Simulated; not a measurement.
# CuO2: magnetic states

This session on CuO2 sets out to see how the held total moment moves the results.

Computed with an electronic-structure code (DFT PBEsol, scalar-relativistic, plane waves, PAW, unless a step's input says otherwise).

2 further runs of the same task are left out: 2 set aside as unsound or not needed. Runs told in other sessions of the task aren't counted.

### 1 The starting structure

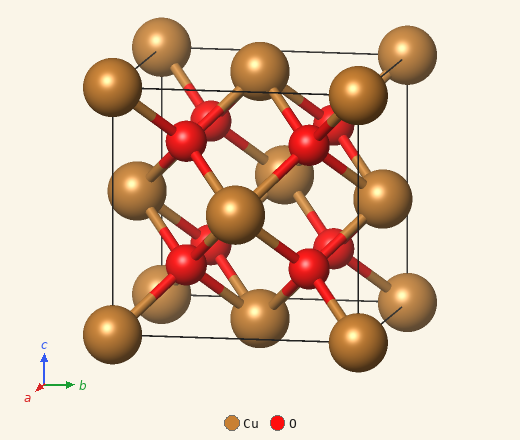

Start, viewed slightly off an axis; copper orange, oxygen red. Atoms on the faces are drawn again on the opposite ones. The cell drawn here is the conventional one.

Coordinates:

```
Cu O
1.0
     0.00000    2.38448    2.38448
     2.38448    0.00000    2.38448
     2.38448    2.38448    0.00000
Cu O
1 2
Direct
  0.00000 0.00000 0.00000
  0.25000 0.25000 0.25000
  0.75000 0.75000 0.75000
```

This cell was relaxed beforehand with the same method: volume 9.04 Å³/atom, gap on the mesh none (metal), site moments up to 0.6 μB.

The structure is invented: a known structure type filled with these elements, not a reported compound.

### 2 Held total moment: 0 μB

Contents of input.yaml:

```yaml
crystal:
  lattice:
    - [0.0, 2.3844798777, 2.3844798777]
    - [2.3844798777, 0.0, 2.3844798777]
    - [2.3844798777, 2.3844798777, 0.0]
  atoms:
    - { symbol: Cu, position: [0.0, 0.0, 0.0] }
    - { symbol: O, position: [0.25, 0.25, 0.25] }
    - { symbol: O, position: [0.75, 0.75, 0.75] }
basis:
  ecutwfc: 420
kpoints:
  mp_grid: { grid: [16, 16, 16] }
hamiltonian:
  xc: pbesol
scf:
  occupations: { method: gaussian, width: 0.1 }
  lower_state_search: "off"
output:
  forces: true
  stress: true
  eigenvalues: true
magnetization:
  spin_polarized: true
  initial_magnetization: 0.0
  spin_locking: { lock_magnetization: hard }
```

Run with:

```sh
> dft run input.yaml --threads 1 --pin off --max-ram 2560MiB --backend cpu --events-out ev --progress --plain --runs-dir out
```

The program printed, shortened:

```text
Warning: output.stress: scf.convergence.dr2_threshold = 1e-7 eV (the SCF's general default) is looser than the 3e-10 eV advised for a printed stress (1e-10 eV for each atom of the cell: 3). What an SCF threshold leaves in a stress goes as its square root, and in the free energy as the [...]
Warning: RAYON_NUM_THREADS=1 ignored (pool sized by the plan → 1); use --threads N
[...]
Pseudopotentials: kind: paw
Pseudopotential: Cu, paw, valence charge 19, recommended cutoff 420 eV (normal), Cu.paw
Pseudopotential: O, paw, valence charge 6, recommended cutoff 420 eV (normal), O.paw
Functional definition: PBEsol
[...]
Crystal: 3 atoms, lattice volume = 27.115 Å³
Basis set: ecut = 420 eV, 531 PW (Γ), exchange–correlation on 48×48×48 points (8 copies of the dense FFT grid, shifted against one another)
[...]
Per-site moments (μB) at R_I (Å): [(0.0, 0.8518208114216671), (0.0, 0.8518208114216671), (0.0, 0.8518208114216671)]
Free energy (F): -7704.826405 eV
[...]
E sigma→0 (E₀):  -7704.800737 eV
Entropy (-TS):   -0.051337 eV (-17.112 meV/atom)
Fermi energy:    10.386121 (↑ 10.386121, ↓ 10.386121) eV
[...]
--- Forces (eV/Å), atoms counted from 1 ---
  atom   1  Cu    -0.00000000     0.00000000    -0.00000000
  atom   2  O      0.00000000     0.00000000     0.00000000
  atom   3  O      0.00000000    -0.00000000    -0.00000000
[...]
--- Stress (GPa, compression-positive) ---
       -1.580199       0.000000      -0.000000
        0.000000      -1.580199      -0.000000
        0.000000       0.000000      -1.580199
  P = ⅓ Tr σ = -1.5802 GPa (-15.802 kbar)
--- Band table (eV; the first three rows and the last of 290) ---
  k-point 0 ↑: bands = ["-102.5938", "-60.0837", "-60.0837", "-60.0837", "-9.7151", "-5.3612", "4.2508", "4.2508", "4.2508", "7.3558", "7.3558", "9.2708", "9.2708", "9.2708", "10.3163", "10.3163", "10.3163", "16.2695", "22.1073", "22.1073"]
[...]
```

Run time: 5.9 s. Hardware: 1 thread of Oxide Virtual Turin-like (Zen 5), shared host; peak memory 0.41 GiB.

Read-out: -2568.2669 eV/atom at zero smearing, pressure -1.58 GPa and no gap on the mesh. The log warns that no starting moments were given.

### 3 Held total moment: 0.25 μB

Changes to input.yaml since step 2:

```diff
@@ -24,3 +24,3 @@
   spin_polarized: true
-  initial_magnetization: 0.0
+  initial_magnetization: 0.25
   spin_locking: { lock_magnetization: hard }
```

Run with:

```sh
> dft run input.yaml --threads 1 --pin off --max-ram 2560MiB --backend cpu --events-out ev --progress --plain --runs-dir out
```

The program printed, shortened:

```text
Warning: output.stress: scf.convergence.dr2_threshold = 1e-7 eV (the SCF's general default) is looser than the 3e-10 eV advised for a printed stress (1e-10 eV for each atom of the cell: 3). What an SCF threshold leaves in a stress goes as its square root, and in the free energy as the [...]
Warning: RAYON_NUM_THREADS=1 ignored (pool sized by the plan → 1); use --threads N
[...]
[... 3 set-up lines as earlier in the session ...]
[...]
  atom   1  Cu    -0.00000000    -0.00000000     0.00000000
  atom   2  O      0.00000000    -0.00000000    -0.00000000
  atom   3  O      0.00000000     0.00000000    -0.00000000
[...]
--- Stress (GPa, compression-positive) ---
       -1.567194       0.000000      -0.000000
        0.000000      -1.567194      -0.000000
        0.000000      -0.000000      -1.567194
  P = ⅓ Tr σ = -1.5672 GPa (-15.672 kbar)
--- Band table (eV; the first three rows and the last of 290) ---
  k-point 0 ↑: bands = ["-102.6495", "-60.1376", "-60.1376", "-60.1376", "-9.7733", "-5.4391", "4.1971", "4.1971", "4.1971", "7.3266", "7.3266", "9.1967", "9.1967", "9.1967", "10.2449", "10.2449", "10.2449", "16.2453", "22.1049", "22.1049"]
[...]
```

Run time: 9.9 s. Hardware: 1 thread of Oxide Virtual Turin-like (Zen 5), shared host; peak memory 0.43 GiB.

This run gives -2568.2692 eV/atom at zero smearing, pressure -1.57 GPa and no gap on the mesh. Site moments in spheres: Cu +0.09, O +0.08 (×2) μB; cell moment 0.25 μB.

### 4 Held total moment: 0.5 μB

Changes to input.yaml since step 3:

```diff
@@ -24,3 +24,3 @@
   spin_polarized: true
-  initial_magnetization: 0.25
+  initial_magnetization: 0.5
   spin_locking: { lock_magnetization: hard }
```

Run with:

```sh
> dft run input.yaml --threads 1 --pin off --max-ram 2560MiB --backend cpu --events-out ev --progress --plain --runs-dir out
```

The program printed, shortened:

```text
Warning: output.stress: scf.convergence.dr2_threshold = 1e-7 eV (the SCF's general default) is looser than the 3e-10 eV advised for a printed stress (1e-10 eV for each atom of the cell: 3). What an SCF threshold leaves in a stress goes as its square root, and in the free energy as the [...]
Warning: RAYON_NUM_THREADS=1 ignored (pool sized by the plan → 1); use --threads N
[...]
[... 3 set-up lines as earlier in the session ...]
[...]
  atom   1  Cu    -0.00000000     0.00000000    -0.00000000
  atom   2  O      0.00000000    -0.00000000    -0.00000000
  atom   3  O      0.00000000    -0.00000000    -0.00000000
[...]
--- Stress (GPa, compression-positive) ---
       -1.527689       0.000000       0.000000
       -0.000000      -1.527689       0.000000
        0.000000       0.000000      -1.527689
  P = ⅓ Tr σ = -1.5277 GPa (-15.277 kbar)
--- Band table (eV; the first three rows and the last of 290) ---
  k-point 0 ↑: bands = ["-102.7018", "-60.1884", "-60.1884", "-60.1884", "-9.8316", "-5.5171", "4.1442", "4.1442", "4.1442", "7.3000", "7.3000", "9.1225", "9.1225", "9.1225", "10.1753", "10.1753", "10.1753", "16.2213", "22.1027", "22.1027"]
[...]
```

Run time: 12 s. Hardware: 1 thread of Oxide Virtual Turin-like (Zen 5), shared host; peak memory 0.44 GiB.

Read-out: -2568.2760 eV/atom at zero smearing, pressure -1.53 GPa and no gap on the mesh. Site moments in spheres: Cu +0.17, O +0.16 (×2) μB; cell moment 0.50 μB.

### 5 Held total moment: 0.75 μB

Changes to input.yaml since step 4:

```diff
@@ -24,3 +24,3 @@
   spin_polarized: true
-  initial_magnetization: 0.5
+  initial_magnetization: 0.75
   spin_locking: { lock_magnetization: hard }
```

Run with:

```sh
> dft run input.yaml --threads 1 --pin off --max-ram 2560MiB --backend cpu --events-out ev --progress --plain --runs-dir out
```

The program printed, shortened:

```text
Warning: output.stress: scf.convergence.dr2_threshold = 1e-7 eV (the SCF's general default) is looser than the 3e-10 eV advised for a printed stress (1e-10 eV for each atom of the cell: 3). What an SCF threshold leaves in a stress goes as its square root, and in the free energy as the [...]
Warning: RAYON_NUM_THREADS=1 ignored (pool sized by the plan → 1); use --threads N
[...]
[... 3 set-up lines as earlier in the session ...]
[...]
  atom   1  Cu    -0.00000000     0.00000000    -0.00000000
  atom   2  O      0.00000000    -0.00000000    -0.00000000
  atom   3  O      0.00000000     0.00000000    -0.00000000
[...]
--- Stress (GPa, compression-positive) ---
       -1.459113       0.000000       0.000000
        0.000000      -1.459113      -0.000000
       -0.000000      -0.000000      -1.459113
  P = ⅓ Tr σ = -1.4591 GPa (-14.591 kbar)
--- Band table (eV; the first three rows and the last of 290) ---
  k-point 0 ↑: bands = ["-102.7505", "-60.2355", "-60.2355", "-60.2355", "-9.8903", "-5.5953", "4.0924", "4.0924", "4.0924", "7.2763", "7.2763", "9.0480", "9.0480", "9.0480", "10.1077", "10.1077", "10.1077", "16.1975", "22.1007", "22.1007"]
[...]
```

Run time: 7.5 s. Hardware: 1 thread of Oxide Virtual Turin-like (Zen 5), shared host; peak memory 0.43 GiB.

Read-out: -2568.2871 eV/atom at zero smearing, pressure -1.46 GPa and no gap on the mesh. Site moments in spheres: Cu +0.26, O +0.24 (×2) μB; cell moment 0.75 μB.

### 6 Held total moment set to 1 μB

Changes to input.yaml since step 5:

```diff
@@ -24,3 +24,3 @@
   spin_polarized: true
-  initial_magnetization: 0.75
+  initial_magnetization: 1.0
   spin_locking: { lock_magnetization: hard }
```

Run with:

```sh
> dft run input.yaml --threads 1 --pin off --max-ram 2560MiB --backend cpu --events-out ev --progress --plain --runs-dir out
```

The program printed:

```text
Warning: output.stress: scf.convergence.dr2_threshold = 1e-7 eV (the SCF's general default) is looser than the 3e-10 eV advised for a printed stress (1e-10 eV for each atom of the cell: 3). What an SCF threshold leaves in a stress goes as its square root, and in the free energy as the threshold itself, and one threshold admits the most on a small cell: of the crystals measured, under no hybrid functional and no lock of the moments, on runs that ended without the residual-converged pass, on stresses that held no estimate of that error, the worst erred by over 100 MPa in a component at 1e-7 eV an atom and by under 5 at 1e-10. Set scf.convergence.dr2_threshold to 3e-10 eV or tighter. The threshold is an SCF's pass mark: one that does not reach it within its budget of iterations ends unconverged, or closes short of it on a stop that the run arms, and scf.convergence.dr2_threshold's page says what that costs each kind of run
Warning: RAYON_NUM_THREADS=1 ignored (pool sized by the plan → 1); use --threads N
Engine: dft, x86_64-unknown-linux-gnu
[... 4 set-up lines as earlier in the session ...]
  exchange = pbesol_x
  correlation = pbesol_c
Crystal: 3 atoms, lattice volume = 27.115 Å³
Basis set: ecut = 420 eV, 531 PW (Γ), exchange–correlation on 48×48×48 points (8 copies of the dense FFT grid, shifted against one another)
Bands: 20, of which v1, the nominal top of the filled ones, is band 16 counted from 1 (15 counted from 0)
Symmetry: 48 space group operations
Space group: Fm-3m (ITA 225), of the structure as read, at distance tolerance 3.0e-5 Å
Magnetic group: BNS 225.116 (UNI 1618), of the structure as read, at distance tolerance 3.0e-5 Å
k-points: 145 of 4096
Non-local potential: Cu, projectors of the file, l = 0: 3, l = 1: 2, l = 2: 3, l = 3: 1
Non-local potential: O, projectors of the file, l = 0: 2, l = 1: 2, l = 2: 1
PAW form: soft (Blöchl's): semilocal exchange-correlation on the pseudo side does not see the compensation charge
PAW frozen core: Cu, regenerated for the run's functional, and the local potential with it (the file was generated under x = pbe(κ = 0.804, μ = 0.2195149727645171), c = pbe(β = 0.06672455060314922))
PAW frozen core: O, regenerated for the run's functional, and the local potential with it (the file was generated under x = pbe(κ = 0.804, μ = 0.2195149727645171), c = pbe(β = 0.06672455060314922))
PAW one-centre angular grid: Cu, 590 points (default); XC on 64 Gauss nodes
PAW one-centre angular grid: O, 110 points (default); XC on 64 Gauss nodes
Initial density: superposition of atomic densities (chi_scale 0.1, normalization cell, long waves kept (reshape's long-wave potential 0.00 eV rms))
Starting moments: Σ|m| = 1 μB on 3 of 3 sites
Initial wavefunctions: pseudopotential atomic-orbital guess
Functional: x = pbesol(κ = 0.804, μ = 0.12345679012345678), c = pbesol(β = 0.046)
SCF iter   1: F=—  HF=-7704.823739 eV  |F-HF|=—  |Δ(HF+E_count)|=         —  Δρ=5.90e-2 (↑3.96e-2 ↓5.90e-2)  dr2=2.01e0  dr2_m=3.28e-2  M=1.000 μB ∫|m|=1.011 μB  β_m=0.30  ethr=3.10e-3  ⟨swp⟩=4.3  Hψ=22222  notcnv=0
preconditioner: auto → Kerker (q_TF=auto, 2.790 Å⁻¹)  [metal: Δε(μ)=0.001 eV  Ē_g=13.381 eV  σ=0.100 eV  W_gap=0.01  n_scr=14 (ndim 8)  ℏωp=34.2 eV  f_vac=0.031  D(μ)=4.91/eV (n_scr^D=64)]
spin=Collinear: Kerker preconditioning applied to the charge; magnetization (m = ρ↑ − ρ↓) channel mixes plain (no charge-response kernel on spin).
SCF iter   2: F=—  HF=-7704.805827 eV  |F-HF|=—  |Δ(HF+E_count)|=   1.79e-2  Δρ=6.71e-2 (↑4.30e-2 ↓6.71e-2)  dr2=1.80e0  dr2_m=4.37e-2  M=1.000 μB ∫|m|=1.019 μB  β_m=0.22  ethr=3.10e-3  ⟨swp⟩=2.1  Hψ=10865  notcnv=0  defer=32
SCF iter   3: F=—  HF=-7704.717426 eV  |F-HF|=—  |Δ(HF+E_count)|=   8.84e-2  Δρ=2.39e-2 (↑1.42e-2 ↓2.39e-2)  dr2=9.26e-2  dr2_m=1.23e-2  M=1.000 μB ∫|m|=1.020 μB  β_m=0.14  ethr=3.10e-3  ⟨swp⟩=2.2  Hψ=8993  notcnv=0  defer=9
SCF iter   4: F=—  HF=-7704.805480 eV  |F-HF|=—  |Δ(HF+E_count)|=   8.81e-2  Δρ=2.33e-2 (↑1.34e-2 ↓2.33e-2)  dr2=1.20e-1  dr2_m=9.85e-3  M=1.000 μB ∫|m|=1.025 μB  β_m=0.27  ethr=2.99e-4  ⟨swp⟩=2.0  Hψ=6846  notcnv=0  defer=9
SCF iter   5: F=—  HF=-7704.916234 eV  |F-HF|=—  |Δ(HF+E_count)|=   1.11e-1  Δρ=7.88e-3 (↑5.11e-3 ↓7.88e-3)  dr2=2.29e-2  dr2_m=9.65e-4  M=1.000 μB ∫|m|=1.038 μB  β_m=0.47  ethr=2.99e-4  ⟨swp⟩=2.0  Hψ=9691  notcnv=0  defer=9
SCF iter   6: F=—  HF=-7704.922578 eV  |F-HF|=—  |Δ(HF+E_count)|=   6.34e-3  Δρ=1.79e-3 (↑9.48e-4 ↓1.79e-3)  dr2=1.47e-3  dr2_m=1.38e-4  M=1.000 μB ∫|m|=1.046 μB  β_m=0.63  ethr=7.38e-5  ⟨swp⟩=2.2  Hψ=8762  notcnv=0  defer=10
SCF iter   7: F=—  HF=-7704.923167 eV  |F-HF|=—  |Δ(HF+E_count)|=   5.89e-4  Δρ=5.54e-4 (↑5.54e-4 ↓4.65e-4)  dr2=2.25e-4  dr2_m=8.07e-6  M=1.000 μB ∫|m|=1.046 μB  β_m=0.81  ethr=4.73e-6  ⟨swp⟩=2.3  Hψ=9411  notcnv=0  defer=9
SCF iter   8: F=—  HF=-7704.923363 eV  |F-HF|=—  |Δ(HF+E_count)|=   1.96e-4  Δρ=2.28e-4 (↑2.28e-4 ↓1.91e-4)  dr2=5.45e-5  dr2_m=8.27e-7  M=1.000 μB ∫|m|=1.047 μB  β_m=0.91  ethr=7.27e-7  ⟨swp⟩=2.2  Hψ=7515  notcnv=0  defer=9
SCF iter   9: F=—  HF=-7704.923415 eV  |F-HF|=—  |Δ(HF+E_count)|=   5.20e-5  Δρ=6.83e-5 (↑6.83e-5 ↓5.91e-5)  dr2=5.10e-6  dr2_m=1.89e-7  M=1.000 μB ∫|m|=1.047 μB  β_m=0.95  ethr=1.76e-7  ⟨swp⟩=2.1  Hψ=7755  notcnv=0  defer=9
SCF iter  10: F=—  HF=-7704.923420 eV  |F-HF|=—  |Δ(HF+E_count)|=   4.37e-6  Δρ=2.41e-5 (↑2.41e-5 ↓1.85e-5)  dr2=1.04e-7  dr2_m=8.86e-8  M=1.000 μB ∫|m|=1.047 μB  β_m=0.98  ethr=1.64e-8  ⟨swp⟩=2.0  Hψ=8827  notcnv=0  defer=9
iter 11 did not close the SCF: its close was put off for a magnetic moment that had not settled (scf_convergence_deferred on its scf_iter line)
SCF iter  11: F=-7704.923420 eV  HF=-7704.923420 eV  |F-HF|=5.65e-8  |Δ(HF+E_count)|=   3.75e-8  Δρ=2.31e-5 (↑2.70e-6 ↓2.31e-5)  dr2=8.71e-8  dr2_m=3.62e-8  M=1.000 μB ∫|m|=1.047 μB  β_m=0.99  ethr=3.23e-10  ⟨swp⟩=5.0  Hψ=22533  notcnv=0
iter 12 did not close the SCF: its close was put off for a magnetic moment that had not settled (scf_convergence_deferred on its scf_iter line)
SCF iter  12: F=-7704.923420 eV  HF=-7704.923420 eV  |F-HF|=9.00e-8  |Δ(HF+E_count)|=   1.56e-8  Δρ=1.59e-5 (↑6.30e-6 ↓1.59e-5)  dr2=9.90e-8  dr2_m=5.83e-9  M=1.000 μB ∫|m|=1.047 μB  β_m=0.99  ethr=2.81e-10  ⟨swp⟩=2.0  Hψ=15830  notcnv=0
SCF iter  13: F=-7704.923420 eV  HF=-7704.923420 eV  |F-HF|=3.27e-8  |Δ(HF+E_count)|=   3.47e-9  Δρ=7.31e-6 (↑4.53e-6 ↓7.31e-6)  dr2=2.78e-8  dr2_m=4.82e-10  M=1.000 μB ∫|m|=1.047 μB  ethr=2.81e-10  ⟨swp⟩=2.0  Hψ=17780  notcnv=0
SCF 1 converged in 13 iterations: F = -7704.923420 eV  dr2 = 2.78e-8
SCF converged after 13 iterations
Stability checked in part: among states of this total moment the steps that led to this state did not find it unstable. No probe was made; neither looks for a lower state of another moment (fixed_total_moment; see scf.lower_state_search)
Magnetization: 1.0000 μB (16.0000 up, 15.0000 down)
Absolute magnetization: 1.0466 μB (∫|ρ↑−ρ↓|, with the PAW one-centre terms)
Spin contamination: 0.0020 ħ² per cell (⟨S²⟩ above its minimum at these occupations)
Per-site moments (μB) at R_I (Å): [(0.3389061399501767, 0.8518208114216671), (0.32638492924903656, 0.8518208114216671), (0.32638492924903645, 0.8518208114216671)]
Free energy (F): -7704.923420 eV
Harris-Foulkes:  -7704.923420 eV  (|F-HF|=3.27e-8)
Internal energy: -7704.890507 eV  (E = F + TS)
E sigma→0 (E₀):  -7704.906963 eV
Entropy (-TS):   -0.032913 eV (-10.971 meV/atom)
Fermi energy:    10.394991 (↑ 10.208963, ↓ 10.581019) eV
--- Per-component energies (eV) ---
  E_band       = -463.264034
  E_kinetic    = 638.131692
  E_local      = -5226.427127  (includes V_loc(G=0)·N_el)
  E_nonlocal   = 480.439871
  E_hartree    = 2221.597985
  E_xc         = -232.216699
  E_vxc        = -299.076384  (∫ρ·V_xc dr)
  E_paw        = -1918.986264  (= ΣΔE_a)
  E_vpaw       = -499.520187  (= ΣTr[D̂ρ^β])
  E_aug_tail   = 0.004870  (compensation charges beyond the density's cutoff)
  E_ewald      = -3667.711612
  E_core_change = 0.276778  (= ΣΔE_core)
  E_smearing   = -0.032913  (= −TS)
  E_closure    = -0.000000  (closes the sum)
  Σ components = -7704.923420   (vs F -7704.923420, Δ=0.00e0)
--- Forces (eV/Å), atoms counted from 1 ---
  atom   1  Cu    -0.00000000     0.00000000    -0.00000000
  atom   2  O     -0.00000000    -0.00000000     0.00000000
  atom   3  O     -0.00000000    -0.00000000     0.00000000
  max |Σ_I F_I| component: 4.63e-17 eV/Å
--- Stress (GPa, compression-positive) ---
       -1.350338       0.000000      -0.000000
        0.000000      -1.350338      -0.000000
       -0.000000      -0.000000      -1.350338
  P = ⅓ Tr σ = -1.3503 GPa (-13.503 kbar)
--- Band table (eV; the first three rows and the last of 290) ---
  k-point 0 ↑: bands = ["-102.7945", "-60.2781", "-60.2781", "-60.2781", "-9.9496", "-5.6744", "4.0416", "4.0416", "4.0416", "7.2560", "7.2560", "8.9728", "8.9728", "8.9728", "10.0427", "10.0427", "10.0427", "16.1740", "22.0990", "22.0990"]
  k-point 1 ↑: bands = ["-102.7945", "-60.2782", "-60.2781", "-60.2781", "-9.9092", "-5.7246", "4.0672", "4.0672", "4.1174", "7.2264", "7.2264", "8.7791", "8.9411", "8.9411", "10.0221", "10.0410", "10.0410", "16.3417", "21.9857", "22.2066"]
  k-point 2 ↑: bands = ["-102.7945", "-60.2786", "-60.2782", "-60.2782", "-9.7897", "-5.8695", "4.1422", "4.1422", "4.3354", "7.1470", "7.1470", "8.3093", "8.8398", "8.8398", "9.9002", "10.0425", "10.0425", "16.8053", "21.7275", "22.5216"]
  k-point 144 ↓: bands = ["-102.3402", "-59.8405", "-59.8405", "-59.8395", "-7.1183", "-7.1183", "3.7333", "3.9090", "6.3884", "6.3884", "6.8658", "7.7598", "8.2060", "9.2711", "9.2711", "10.5114", "11.5824", "20.4978", "22.1121", "25.0006"]
```

Run time: 11 s. Hardware: 1 thread of Oxide Virtual Turin-like (Zen 5), shared host; peak memory 0.44 GiB.

Read-out: -2568.3023 eV/atom at zero smearing, pressure -1.35 GPa and no gap on the mesh. Site moments in spheres: Cu +0.34, O +0.33 (×2) μB; cell moment 1.00 μB.

### 7 Held total moment set to 1.25 μB

Changes to input.yaml since step 6:

```diff
@@ -24,3 +24,3 @@
   spin_polarized: true
-  initial_magnetization: 1.0
+  initial_magnetization: 1.25
   spin_locking: { lock_magnetization: hard }
```

Run with:

```sh
> dft run input.yaml --threads 1 --pin off --max-ram 2560MiB --backend cpu --events-out ev --progress --plain --runs-dir out
```

The program printed, shortened:

```text
[...]
SCF converged after 12 iterations
Stability checked in part: among states of this total moment the steps that led to this state did not find it unstable. No probe was made; neither looks for a lower state of another moment (fixed_total_moment; see scf.lower_state_search)
Magnetization: 1.2500 μB (16.1250 up, 14.8750 down)
Absolute magnetization: 1.3081 μB (∫|ρ↑−ρ↓|, with the PAW one-centre terms)
[...]
--- Stress (GPa, compression-positive) ---
       -1.186509       0.000000      -0.000000
        0.000000      -1.186509      -0.000000
        0.000000       0.000000      -1.186509
  P = ⅓ Tr σ = -1.1865 GPa (-11.865 kbar)
--- Band table (eV; the first three rows and the last of 290) ---
  k-point 0 ↑: bands = ["-102.8308", "-60.3133", "-60.3133", "-60.3133", "-10.0101", "-5.7549", "3.9926", "3.9926", "3.9926", "7.2414", "7.2414", "8.8961", "8.8961", "8.8961", "9.9817", "9.9817", "9.9817", "16.1506", "22.0976", "22.0976", "22.0976"]
[...]
```

It took 9.9 s on 1 thread of Oxide Virtual Turin-like (Zen 5), shared host; peak memory 0.44 GiB.

This run gives -2568.3210 eV/atom at zero smearing, pressure -1.19 GPa and no gap on the mesh. Site moments in spheres: Cu +0.42, O +0.41 (×2) μB; cell moment 1.25 μB.

[end of part 1 of 2]
